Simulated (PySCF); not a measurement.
**C₂H₄Br (doublet): density, localisation and related maps**

```yaml
atoms:
  - { symbol: C, position_ang: [-0.8798, -0.1530, 0.0260] }
  - { symbol: C, position_ang: [0.2197, 0.5079, 0.3811] }
  - { symbol: Br, position_ang: [2.0015, -1.0798, -1.2657] }
  - { symbol: H, position_ang: [-1.2180, -1.0235, 0.5634] }
  - { symbol: H, position_ang: [-1.4656, 0.1404, -0.8294] }
  - { symbol: H, position_ang: [0.5471, 1.3881, -0.1474] }
  - { symbol: H, position_ang: [0.7985, 0.2247, 1.2449] }
```

Geometry: GFN2-xTB; at this geometry the atoms fall into two loosely joined parts.

Computed with UKS B3LYP, def2-TZVP-core on Br, pcH-1 on C H, non-relativistic, mean-field spin-orbit, GIAO in PySCF.

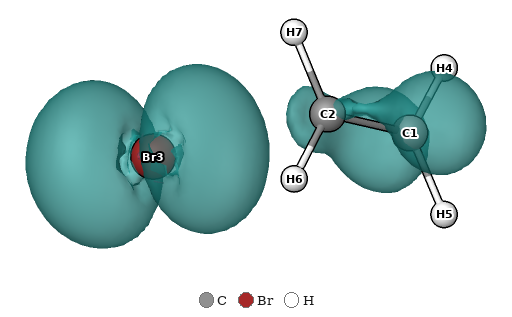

Figure 1. Isosurfaces of the spin density (α minus β) at +0.03 (teal) and −0.03 e/Å³ (pink), seen from one side.

Q: Describe the spin distribution.

A: The unpaired spin (1 electron) lies mostly on Br3 (about 0.8) and C1 (about 0.2), in electrons by Hirshfeld's partition.

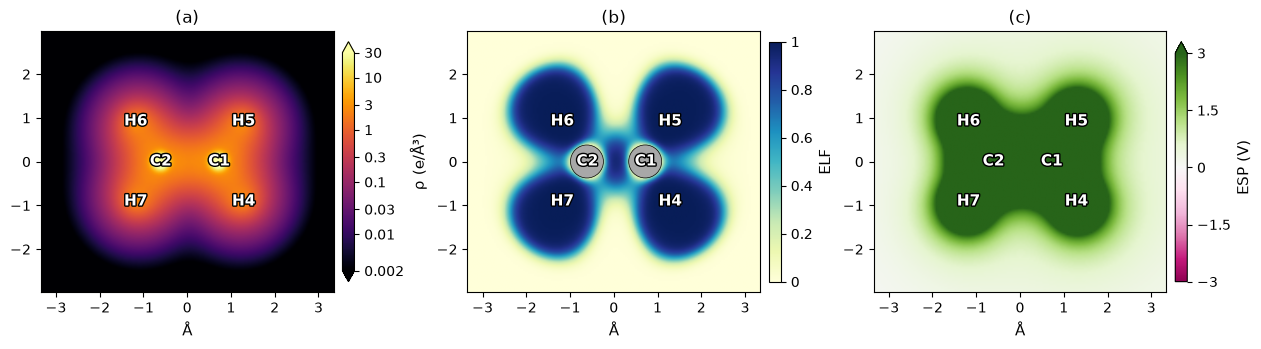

Figure 2. (a) total electron density; (b) electron localisation function; (c) electrostatic potential on the plane of atoms C1, C2 and H6. Grey discs cover the atomic cores in the ELF map.

Q: Read the bonding off the picture.

A: The plane passes through C and H nuclei. C–C (1.33 Å): the density is about 2.3 e/Å³ at the midpoint; the ELF peaks at about 0.95 between the atoms; a multiple bond. C–H (1.08 Å): the density is about 2.1 e/Å³ at the midpoint; the ELF climbs to about 1 towards the hydrogen, as it does in any bond to H; a covalent bond by its length. The potential has no marked negative region in this plane.

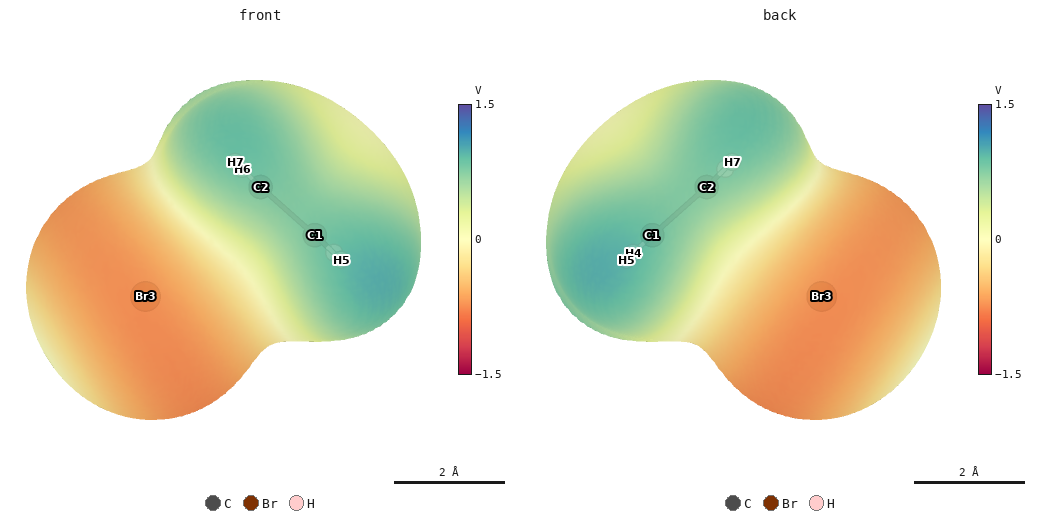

Figure 3. The molecular electrostatic potential painted on the density surface at 0.001 e/bohr³, seen from the front and from behind; the colour scale runs from red (negative) to blue (positive).

Q: Which sites attract a positive test charge, and which a negative one?

A: A positive charge is drawn to the negative regions and a negative charge to the positive ones. The most negative region (about −0.8 V, or −18 kcal/mol for a unit charge) lies over Br3, the most positive (about +1.0 V, or +23 kcal/mol for a unit charge) over H4 and H5.

Cost: the PySCF run behind this (7 atoms in its input) took 94 s on one thread of Intel Xeon at 2.5 GHz, with a peak memory of 0.78 GiB. The host was shared, so the time is rough.
